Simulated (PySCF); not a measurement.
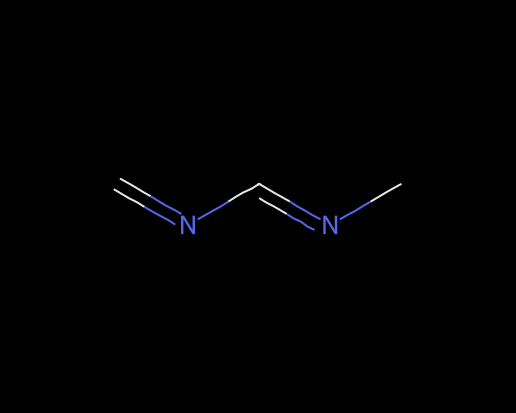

(Drawn from a calculation with PySCF.)

A structural formula.

Q: Transcribe the drawing into SMILES.

A: C=N/C=N/C

Q: What is the molecular formula?

A: C3H6N2.

Q: An optimisation with PBE0-D3(BJ)/def2-SVP gave a structure of which point group?

A: C1. Other conformers may differ.

Timing: the PBE0-D3(BJ)/def2-SVP geometry optimisation behind this (11 atoms in its input) took 30 s (wall time) on one thread of Arm Neoverse V1, with a peak memory of 0.4 GiB. The host was shared with other jobs, which can slow a run.
